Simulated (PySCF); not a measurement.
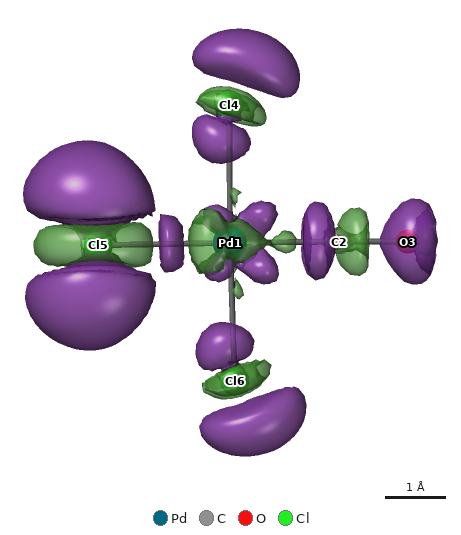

Figure 1: [Pd(CO)Cl3]- (CCl₃OPd, charge −1). Fukui function f⁻ = ρ(N) − ρ(N−1) at fixed geometry, surfaces at ±0.015 e/Å³ (purple positive, green negative).

Level of theory: ωB97X/def2-SVPD (PySCF), at a geometry from GFN2-xTB. Core potentials replace the inner electrons of Pd; spin–orbit coupling isn't included. This is a single-reference result, which may miss multireference character in this system. No frequency check shows the geometry to be a minimum. GFN2-xTB bond lengths at metals and heavier atoms can be off by up to 0.1 Å and shapes distorted, which carries into these values.

Geometry (Å), atoms numbered from 1:

```
Pd1     -0.0014    0.0149    0.0011
C2       0.2009    1.8186   -0.0006
O3       0.3428    2.9579   -0.0104
Cl4     -2.2908    0.2904    0.0044
Cl5     -0.2334   -2.1696   -0.0066
Cl6      2.2958   -0.1948    0.0044
```

Question: On which atoms does the density change most on removal of an electron?

Answer: f⁻ (Hirshfeld-condensed) is largest on Cl5 (0.56); the vertical detachment energy is 5.63 eV (the stability of the neutral species's solution wasn't checked). Condensed values hint at sites of electrophilic attack but needn't mark the atom that reacts. Orbital relaxation makes it negative in places (0.25 e in all).

| atom | f⁻ | charge |
| --- | --- | --- |
| Pd1 | +0.03 | +0.46 |
| C2 | +0.05 | +0.11 |
| O3 | +0.08 | −0.13 |
| Cl4 | +0.14 | −0.48 |
| Cl5 | +0.56 | −0.48 |
| Cl6 | +0.14 | −0.48 |

Run time: the PySCF run behind this (6 atoms in its input) took 3.7 min on one thread of Arm Neoverse N1. The host was shared with other jobs.
